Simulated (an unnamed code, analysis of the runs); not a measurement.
# Conductance against length: trans-(CH=CH)1 chain with isocyanide ends, between Au (111) faces with adatoms, and longer members, part 2 of 6

Wanted: G and thermopower along the series, and a fit against length.

unnamed code; DFT PBE, plane waves, PAW; relaxation of a junction, electrodes held but for their tips (the session's first sound run).

So far. Step 2 (Relaxation of the scattering region, 82 atoms, molecule …): The largest force component on a free atom ends at 0.048 eV/Å, under the limit of 0.05. The apex atoms end 9.98 Å apart, and their nearest bridge atoms lie at 1.98 Å (Au–C) and 1.98 Å (Au–C).

### Step 3. The open system, 82 atoms, molecule oligoene 1, isocyanide ends, units 1

This step: DFT PBE, plane waves, PAW; transmission of a junction between electrodes (unnamed code).

The cell is now read as a scatterer between two semi-infinite leads, named by two sites one period apart. The scattering states in its self-consistent potential are matched to the leads' states at each energy. A mesh across the current samples the surface zone of the faces.

input.yaml

```yaml
crystal:
  lattice:
    - [8.8246926292, 0.0, 0.0]
    - [4.4123463146, 7.6424079975, 0.0]
    - [0.0, 0.0, 31.3574573302]
  atoms:
    - { symbol: Au, position: [0.722222222, 0.722222222, 0.0] }
    - { symbol: Au, position: [0.722222222, 0.055555556, 0.0] }
    - { symbol: Au, position: [0.722222222, 0.388888889, 0.0] }
    - { symbol: Au, position: [0.055555556, 0.722222222, 0.0] }
    - { symbol: Au, position: [0.055555556, 0.055555556, 0.0] }
    - { symbol: Au, position: [0.055555556, 0.388888889, 0.0] }
    - { symbol: Au, position: [0.388888889, 0.722222222, 0.0] }
    - { symbol: Au, position: [0.388888889, 0.055555556, 0.0] }
    - { symbol: Au, position: [0.388888889, 0.388888889, 0.0] }
    - { symbol: Au, position: [0.833333333, 0.833333333, 0.076593491] }
    - { symbol: Au, position: [0.833333333, 0.166666667, 0.076593491] }
    - { symbol: Au, position: [0.833333333, 0.5, 0.076593491] }
    - { symbol: Au, position: [0.166666667, 0.833333333, 0.076593491] }
    - { symbol: Au, position: [0.166666667, 0.166666667, 0.076593491] }
    - { symbol: Au, position: [0.166666667, 0.5, 0.076593491] }
    - { symbol: Au, position: [0.5, 0.833333333, 0.076593491] }
    - { symbol: Au, position: [0.5, 0.166666667, 0.076593491] }
    - { symbol: Au, position: [0.5, 0.5, 0.076593491] }
    - { symbol: Au, position: [0.944444444, 0.944444444, 0.1531869815] }
    - { symbol: Au, position: [0.944444444, 0.277777778, 0.1531869815] }
    - { symbol: Au, position: [0.944444444, 0.611111111, 0.1531869815] }
    - { symbol: Au, position: [0.277777778, 0.944444444, 0.1531869815] }
    - { symbol: Au, position: [0.277777778, 0.277777778, 0.1531869815] }
    - { symbol: Au, position: [0.277777778, 0.611111111, 0.1531869815] }
    - { symbol: Au, position: [0.611111111, 0.944444444, 0.1531869815] }
    - { symbol: Au, position: [0.611111111, 0.277777778, 0.1531869815] }
    - { symbol: Au, position: [0.611111111, 0.611111111, 0.1531869815] }
    - { symbol: Au, position: [0.055555556, 0.055555556, 0.229780472] }
    - { symbol: Au, position: [0.055555556, 0.388888889, 0.229780472] }
    - { symbol: Au, position: [0.055555556, 0.722222222, 0.229780472] }
    - { symbol: Au, position: [0.388888889, 0.055555556, 0.229780472] }
    - { symbol: Au, position: [0.388888889, 0.388888889, 0.229780472] }
    - { symbol: Au, position: [0.388888889, 0.722222222, 0.229780472] }
    - { symbol: Au, position: [0.722222222, 0.055555556, 0.229780472] }
    - { symbol: Au, position: [0.722222222, 0.388888889, 0.229780472] }
    - { symbol: Au, position: [0.722222222, 0.722222222, 0.229780472] }
    - { symbol: Au, position: [0.5002669425, 0.5032290345, 0.3025098843] }
    - { symbol: C, position: [0.4923920987, 0.5008453587, 0.3656679146] }
    - { symbol: "N", position: [0.4808631104, 0.5008473928, 0.4034692747] }
    - { symbol: C, position: [0.4475733682, 0.4981799903, 0.4458196183] }
    - { symbol: C, position: [0.5524266318, 0.5018200097, 0.4775868908] }
    - { symbol: "N", position: [0.5191368896, 0.4991526072, 0.5199372344] }
    - { symbol: C, position: [0.5076079013, 0.4991546413, 0.5577385945] }
    - { symbol: H, position: [0.3294123557, 0.4934449674, 0.4534051673] }
    - { symbol: H, position: [0.6705876443, 0.5065550326, 0.4700013418] }
    - { symbol: Au, position: [0.4997330575, 0.4967709655, 0.6208966248] }
    - { symbol: Au, position: [0.277777778, 0.277777778, 0.693626037] }
    - { symbol: Au, position: [0.277777778, 0.611111111, 0.693626037] }
    - { symbol: Au, position: [0.277777778, 0.944444444, 0.693626037] }
    - { symbol: Au, position: [0.611111111, 0.277777778, 0.693626037] }
    - { symbol: Au, position: [0.611111111, 0.611111111, 0.693626037] }
    - { symbol: Au, position: [0.611111111, 0.944444444, 0.693626037] }
    - { symbol: Au, position: [0.944444444, 0.277777778, 0.693626037] }
    - { symbol: Au, position: [0.944444444, 0.611111111, 0.693626037] }
    - { symbol: Au, position: [0.944444444, 0.944444444, 0.693626037] }
    - { symbol: Au, position: [0.388888889, 0.388888889, 0.7702195275] }
    - { symbol: Au, position: [0.388888889, 0.722222222, 0.7702195275] }
    - { symbol: Au, position: [0.388888889, 0.055555556, 0.7702195275] }
    - { symbol: Au, position: [0.722222222, 0.388888889, 0.7702195275] }
    - { symbol: Au, position: [0.722222222, 0.722222222, 0.7702195275] }
    - { symbol: Au, position: [0.722222222, 0.055555556, 0.7702195275] }
    - { symbol: Au, position: [0.055555556, 0.388888889, 0.7702195275] }
    - { symbol: Au, position: [0.055555556, 0.722222222, 0.7702195275] }
    - { symbol: Au, position: [0.055555556, 0.055555556, 0.7702195275] }
    - { symbol: Au, position: [0.5, 0.5, 0.846813018] }
    - { symbol: Au, position: [0.5, 0.833333333, 0.846813018] }
    - { symbol: Au, position: [0.5, 0.166666667, 0.846813018] }
    - { symbol: Au, position: [0.833333333, 0.5, 0.846813018] }
    - { symbol: Au, position: [0.833333333, 0.833333333, 0.846813018] }
    - { symbol: Au, position: [0.833333333, 0.166666667, 0.846813018] }
    - { symbol: Au, position: [0.166666667, 0.5, 0.846813018] }
    - { symbol: Au, position: [0.166666667, 0.833333333, 0.846813018] }
    - { symbol: Au, position: [0.166666667, 0.166666667, 0.846813018] }
    - { symbol: Au, position: [0.611111111, 0.611111111, 0.923406509] }
    - { symbol: Au, position: [0.611111111, 0.944444444, 0.923406509] }
    - { symbol: Au, position: [0.611111111, 0.277777778, 0.923406509] }
    - { symbol: Au, position: [0.944444444, 0.611111111, 0.923406509] }
    - { symbol: Au, position: [0.944444444, 0.944444444, 0.923406509] }
    - { symbol: Au, position: [0.944444444, 0.277777778, 0.923406509] }
    - { symbol: Au, position: [0.277777778, 0.611111111, 0.923406509] }
    - { symbol: Au, position: [0.277777778, 0.944444444, 0.923406509] }
    - { symbol: Au, position: [0.277777778, 0.277777778, 0.923406509] }
kpoints:
  mp_grid: { grid: [4, 4, 1] }
scf:
  occupations: { method: fermi_dirac, width: 0.1 }
hamiltonian:
  xc: pbe
output:
  transmission: { leads: [[73, 0]], e_range: [-0.7, 0.7], de: 0.035, kmesh: [4, 4] }
  dos: { projected: true, e_range: [-5, 4] }
  write_potential: true
  write_density: true
  volumetric_format: npy
```

Command:

```sh
$ dft run input.yaml --threads 16 --pin off --max-ram 61440MiB --backend cuda --events-out ev --progress --plain --runs-dir out --max-vram 78GiB
```

Numbers of over 12 decimals in the logs are rounded to 6 here.

Output:

```text
[...]
Crystal: 82 atoms, lattice volume = 2114.807 Å³
Basis set: ecut = 420 eV, 41319 PW (Γ)
Bands: 861, of which v1, the nominal top of the filled ones, is band 717 counted from 1 (716 counted from 0)
Symmetry: 2 space group operations
[...]
k-points: 10 of 16
[...]
SCF iter   1: F=—  HF=-974844.825027 eV  |F-HF|=—  |Δ(HF+E_count)|=         —  Δρ=4.72e-3  dr2=1.04e1  ethr=1.77e-3  ⟨swp⟩=6.0  Hψ=32329  notcnv=0  defer=596
[...]
SCF iter   6: F=—  HF=-974844.354014 eV  |F-HF|=—  |Δ(HF+E_count)|=   1.53e-3  Δρ=2.23e-4  dr2=5.16e-3  ethr=5.32e-6  ⟨swp⟩=1.8  Hψ=7608  notcnv=0  defer=996
[...]
SCF iter   9: F=—  HF=-974844.334841 eV  |F-HF|=—  |Δ(HF+E_count)|=   3.96e-6  Δρ=2.00e-5  dr2=5.82e-5  ethr=1.18e-8  ⟨swp⟩=2.0  Hψ=8601  notcnv=0  defer=995
[...]
SCF iter  11: F=-974844.334838 eV  HF=-974844.334838 eV  |F-HF|=2.96e-8  |Δ(HF+E_count)|=   1.67e-7  Δρ=1.13e-6  dr2=4.75e-8  ethr=6.97e-12  ⟨swp⟩=12.0  Hψ=45488  notcnv=0
SCF 1 converged in 11 iterations: F = -974844.334838 eV  dr2 = 4.75e-8
[...]
transmission: 49 of 490 steps passed
transmission: 100 of 490 steps passed
[...]
transmission: 490 of 490 steps passed
[...]
SCF converged after 11 iterations
[...]
--- Transmission ---
  basis      : 595 plane waves across, 49 finite elements along
  points     : 10, standing for a mesh of 4 x 4
  on the GPU : 9 of these points; the CPU solved the others: they were too small for the GPU, or it had no memory for them, could not solve them or had refused or failed an earlier call
  filling    : by the input's occupations and mesh, since the crystals that have channels conduct as metals do. If one of these is a semiconductor, that mesh has misplaced its level
  energies   : 41 from -0.700000 to 0.700000 eV about the Fermi level, 0.035000 eV apart; the leads are filled to 0.000000 eV, and channels, transmission and decay are at 0.000000 eV
  crystal 0  : Au9, at the sites [73, 0], period 2.4018 Å, over 19.21 Å; its Hamiltonian steps by up to 21.7 meV
    offset         : up to 0.0000 Å between an atom of the period and one for which it stands
    filled         : 1.1 meV over the level at which it is neutral
    channels       : 7.687500e0 a spin
    conductance    : 8.8297e14 S/m² at 300 K; may be off by some 0.1 % by where its bands' edges are placed, 11.4 % from the k-mesh, 0.0 % from the distance to neutral
  junction   : crystal 0 to crystal 0, -0.50 to 28.45 Å
    transmission   : 9.793071e-2 a spin
    conductance    : 1.2258e13 S/m² at 300 K (1.2510e13 on every other point, 1.2206e13 on every other energy)
    error estimate : 0.4 % from the energy spacing and 1.3 % from band edges of the leads and from resonances (wavevectors taken as independent; lower de), 5.1 % from the k-mesh, 33.9 % from the steps of its leads' Hamiltonians or their offsets (lay more layers), 0.9 % from the distance to neutral
    resistance     : 8.0446e-2 Ω µm² beyond half of each lead's own
```

Elapsed: 7.3 min, on 1 × NVIDIA GB200 with 16 threads of Arm Neoverse V2, shared host; peak memory 18 GiB; 70 min of CPU time.

In the SCF lines HF is the Harris–Foulkes energy and dr2 the Hartree energy of the density residual, in eV; the loop may stop once dr2 is under the threshold and the program's other checks hold. Hψ counts applications of the Hamiltonian.

Numbers from this step:

| Property | Result |
| --- | --- |
| energy at zero smearing | -974843.8458 eV |
| transmission at the Fermi level (a spin, zone mean) | 0.09793 |
| potential step in the lower lead | 21.7 meV |
| conductance of the junction | 0.1067 G₀ |
| conductance of the bulk lead, a 3×3 cell, mean over the mesh | 7.686 G₀ |
| channels of the bulk lead, one spin, mean over the mesh | 7.688 |

Table of transmission, one spin by energy, zero at the Fermi level:

```
energy (eV)  transmission, one spin
     -0.700                 0.00553
     -0.595                 0.00709
     -0.490                 0.00935
     -0.385                  0.0137
     -0.315                  0.0177
     -0.210                  0.0283
     -0.105                  0.0491
      0.000                  0.0979
      0.105                   0.237
      0.210                   0.671
      0.280                   0.943
      0.315                   0.924
      0.385                   0.611
      0.490                   0.262
      0.595                   0.150
      0.700                   0.103
```

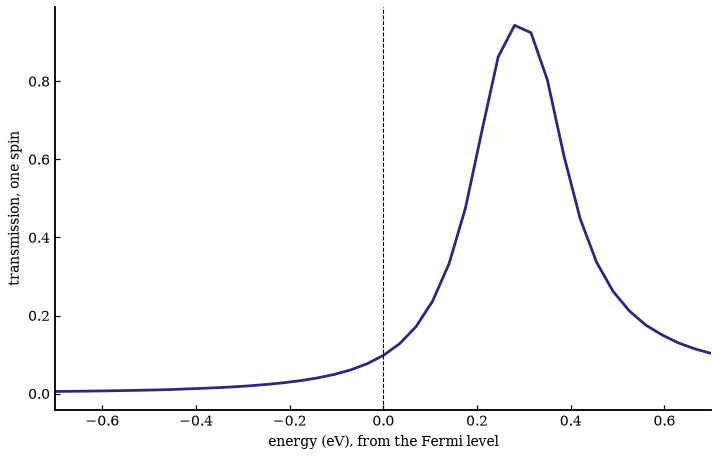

Transmission, one spin against energy.

The open channels of the lead, one spin by energy, zero at the Fermi level:

```
energy (eV)  open channels of the lead, one spin
     -0.700                                 5.69
     -0.595                                 5.81
     -0.490                                 5.81
     -0.385                                 6.56
     -0.315                                 7.31
     -0.210                                 7.69
     -0.105                                 7.69
      0.000                                 7.69
      0.105                                 7.69
      0.210                                 7.31
      0.315                                 7.31
      0.385                                 7.31
      0.490                                 7.31
      0.595                                 7.31
      0.700                                 7.31
```

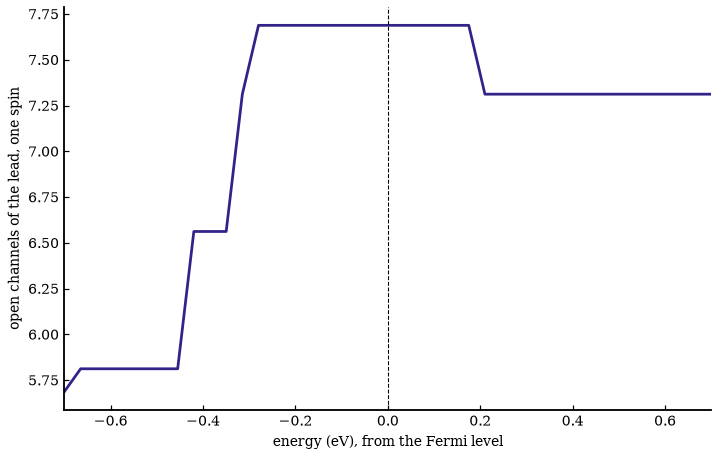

Open channels of the lead, one spin, plotted against energy.

The planar mean of the electrostatic potential energy, less the Fermi level oscillates, so the rows of the table below give means over windows of 2.47 Å about each position, cut where the curve ends. Its first 14 maxima inside the range that stand out by 2 % of the span (Å: eV): 1.2: 0.892, 3.6: 0.924, 6.1: 0.823, 8.7: 3.27, 10.6: 4.12, 12.0: 3.31, 13.4: 2.99, 15.7: 3.02, 17.0: 3.29, 18.4: 4.10, 20.3: 3.26, 22.9: 0.967, 25.4: 0.883, 27.9: 0.635. Its minima: 2.5: -16.1, 4.8: -16.2, 7.3: -16.0, 9.4: 2.51, 11.6: 2.80, 12.8: 2.52, 14.1: 1.72, 16.3: 2.50, 17.4: 2.75, 19.6: 2.53, 21.8: -16.0, 24.2: -16.1, 26.6: -16.2, 29.0: -16.1.

The planar mean of the electrostatic potential energy, less the Fermi level by z; means over each step:

```
z (Å)  planar mean of the electrostatic potential energy, less the Fermi level (eV)
 1.24                                                                         -8.06
 3.71                                                                         -8.01
 6.17                                                                         -7.94
 8.64                                                                        -0.623
11.11                                                                          3.37
13.58                                                                          2.34
16.05                                                                          2.69
18.52                                                                          3.24
20.99                                                                         -5.29
23.46                                                                         -7.88
25.93                                                                         -7.83
28.40                                                                         -7.74
30.87                                                                         -5.24
```

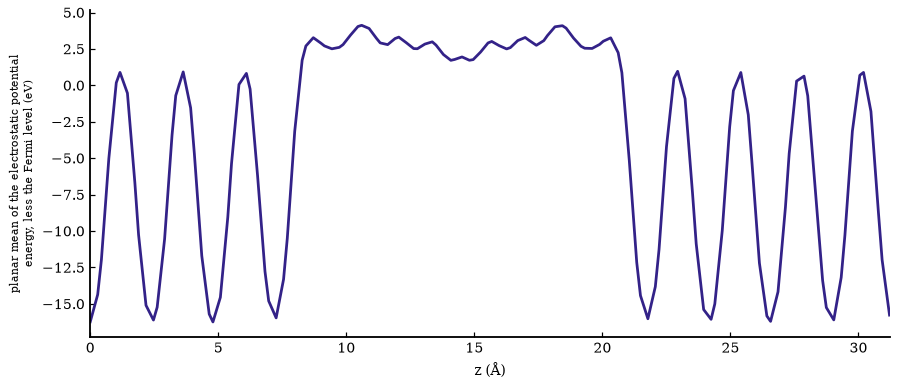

Planar mean of the electrostatic potential energy, less the Fermi level against z.

By hand: the program gives 1.2258 × 10^13 S/m² over the cell's cross-section of 67.44 Å² = 6.744 × 10^-19 m², so one cell conducts 8.267 × 10^-6 S. Divided by G0 = 2e²/h = 7.748 × 10^-5 S this is 0.107 G0, a resistance of 121 kΩ.

The conductance is 0.107 G₀. The value hangs on where a semilocal functional puts the molecule's levels, which is known only roughly. The lead's Hamiltonian steps by 21.7 meV, which the program lets pass, though it counts in the error estimate. The largest term of the program's error estimate is 34 %, from the steps of its leads' Hamiltonians or their offsets.

### Step 4. Landauer integrals, 82 atoms

This step: Landauer integrals over the computed T(E), interpolated linearly between its energies (analysis of the runs above).

Conductance and thermopower are moments of T(E) over the thermal window; sliding the window along E stands for a gate that leaves T(E) rigid.

This step gave:

```
conductance at 300 K, interpolated from T(E) : 0.1075 G₀
thermopower at 300 K                         : -59.91 μV/K
Lorenz number over L0                        : 1.154
```

T(E) held rigid; rough near sharp steps of T(E). The conductance at 300 K by shift of the leads' level:

```
shift of the leads' level (eV)  conductance at 300 K (G₀)
                        -0.350                     0.0159
                        -0.300                     0.0195
                        -0.250                     0.0243
                        -0.200                     0.0309
                        -0.150                     0.0402
                        -0.100                     0.0538
                        -0.050                     0.0745
                         0.000                      0.107
                         0.050                      0.162
                         0.100                      0.255
                         0.150                      0.405
                         0.200                      0.612
                         0.250                      0.800
                         0.300                      0.856
                         0.350                      0.752
```

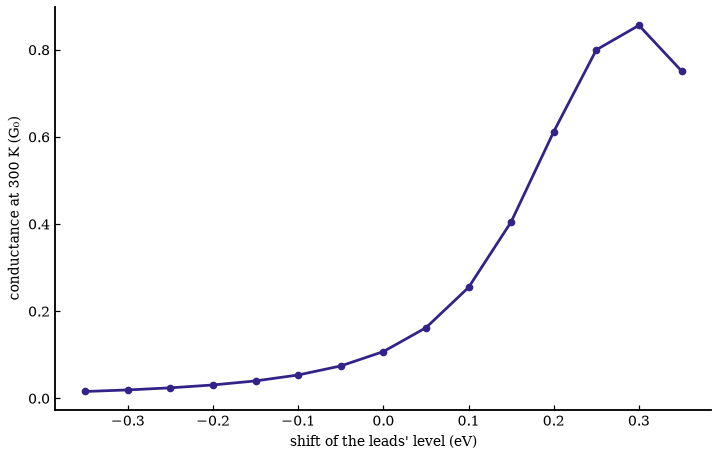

Conductance at 300 K against shift of the leads' level.

T(E) held rigid; rough near sharp steps of T(E). Table of thermopower at 300 K by shift of the leads' level:

```
shift of the leads' level (eV)  thermopower at 300 K (μV/K)
                        -0.350                        -28.9
                        -0.300                        -31.6
                        -0.250                        -34.4
                        -0.200                        -37.8
                        -0.150                        -41.9
                        -0.100                        -46.9
                        -0.050                        -53.0
                         0.000                        -59.9
                         0.050                        -66.3
                         0.100                        -69.2
                         0.150                        -64.2
                         0.200                        -47.8
                         0.250                        -22.6
                         0.300                         4.24
                         0.350                         29.5
```

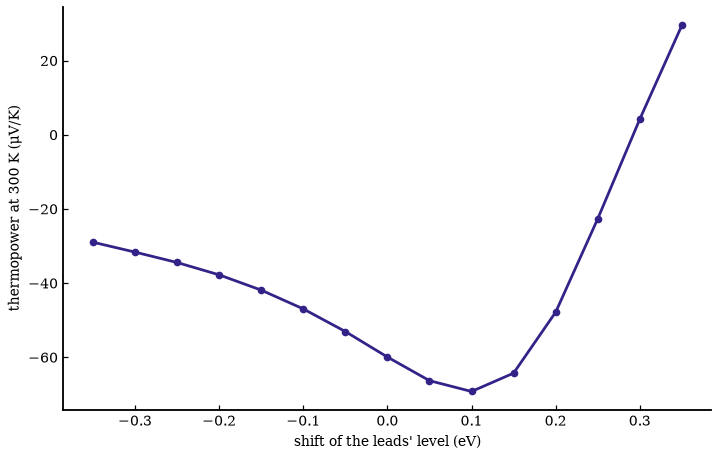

Thermopower at 300 K, plotted against shift of the leads' level.

The two levels move by half the bias each and T(E) is held rigid. Table of current from the zero-bias T(E) by bias:

```
bias (V)  current from the zero-bias T(E) (μA)
   0.000                                     0
   0.100                                 0.861
   0.200                                  1.90
   0.300                                  3.34
   0.400                                  5.43
   0.500                                  8.30
   0.600                                  11.7
   0.700                                  14.9
   0.800                                  17.5
```

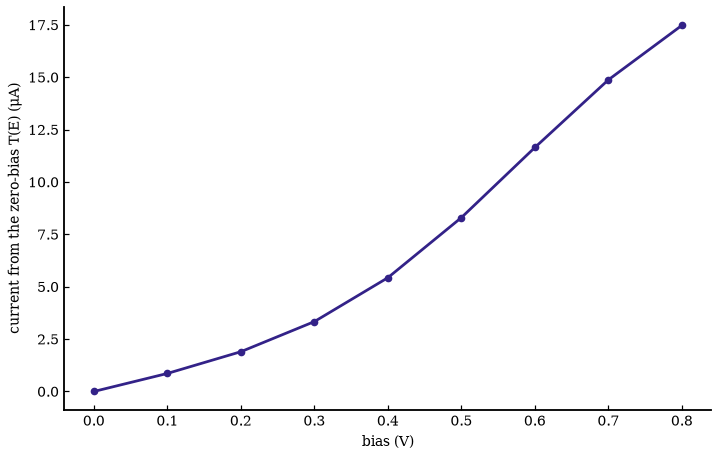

Current from the zero-bias T(E) against bias.

By hand, Mott's formula: S = −(π²k²T/3e) d ln T/dE, and π²k²T/3e = 7.33 μV/K × eV at 300 K. The computed T is 0.0608 at -0.070 eV and 0.172 at +0.070 eV, so d ln T/dE ≈ 7.43 per eV and S ≈ -54.5 μV/K, against -59.9 from the integrals.

The thermopower is -59.9 μV/K. The Lorenz ratio is 1.15, where the Wiedemann-Franz law gives 1. These values rest on a semilocal level alignment and on the mesh across the current. Moving the level by up to 0.1 eV either way gives -69 to -47 μV/K.

(Continued in part 3 of 6.)

[Logs are printed without paths, hosts, clocks, repeated set-up lines and the standing remarks that a program may print on its own settings, such as how far it seeks lower states.]

[Hosts, paths, dates, database ids (printed as entryN), source tags and the programs' standing remarks are cut or masked in the printed files.]
